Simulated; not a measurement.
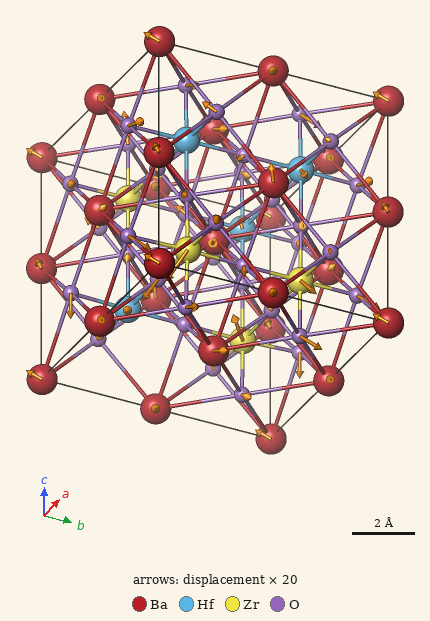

This is a relaxation of solid Ba$_{8}$Hf$_{4}$Zr$_{4}$O$_{24}$ (a generated structure, set up in P1). The starting structure is drawn; orange arrows show the displacements, magnified 20 times.

A ball-and-stick model of the cell of the calculation, seen from a free direction.

Computed with DFT, PBEsol, PAW, plane waves. (plane-wave cutoff 420 eV; k-point mesh 1 × 1 × 1; mesh shifted by (0.25, 0.25, 0.25); no spin polarisation; cell relaxed at fixed shape; force threshold 0.03 eV/Å; at most 80 steps)

### What happened in the run?

A Zr atom moves most relative to the cell: 0.063 Å roughly along [−2 −1 −2]. By element the largest moves are Zr 0.063 Å, O 0.059 Å, Ba 0.043 Å, Hf 0.030 Å. The volume changes by +0.1 %, with a = b = c 8.336 → 8.338 Å (0.0 %). Some distances before and after: Ba–Zr 3.534 → 3.612 Å, Hf–O 2.154 → 2.080 Å, O–Zr 2.017 → 2.084 Å, Ba–O 3.015 → 2.948 Å. Bond angles that change, for instance: Hf–O–Zr 176.3° → 179.7°, Hf–O–Hf 176.8° → 179.8°, O–Zr–O 177.1° → 180.0°. The space group stays P1 (No. 1). After 2 geometry steps the energy has fallen by 7.6 meV per atom. Largest force component: 1.4 eV/Å at the start, 0.029 eV/Å at the end. The pressure goes from 0.37 to 0.00 GPa. The run took 5.6 s on 1 × NVIDIA GB300 Max-Q with 8 threads of Arm Neoverse-V2, peak memory 2 GiB.
